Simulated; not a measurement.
# States layer by layer in three layers of 2H-WSSe

The density of states of three layers of 2H-WSSe, projected onto the atoms of each layer (PBE-D3(BJ), 18 × 18 k-points in the plane). Symbols along the top name the layers, the dashed line is the valence edge. The brightest or darkest 1 % of values share one colour.

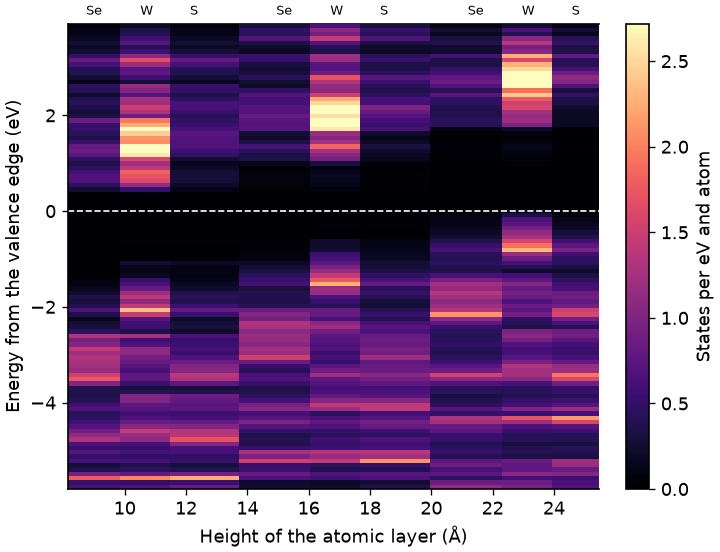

On this mesh of k-points the gap is 0.41 eV, and no layer has states in it. In the top 1 eV of the valence band the W layer at 23.2 Å has the most states per atom (1.08 per eV), in the lowest 1 eV of the conduction band the W layer at 10.7 Å (1.66). Only some of the empty bands were computed, so the map stops below the last of them and may lack states near its top. Spin–orbit coupling is left out. Whether such a sheet can be made isn't tested here.

Cost of the run (SCF, bands and DOS, PBE-D3(BJ), WSeS, 9 atoms, k-mesh 18×18×1, cutoff 420 eV): 47 s of wall time on 4 threads of Arm Neoverse V1, shared host.
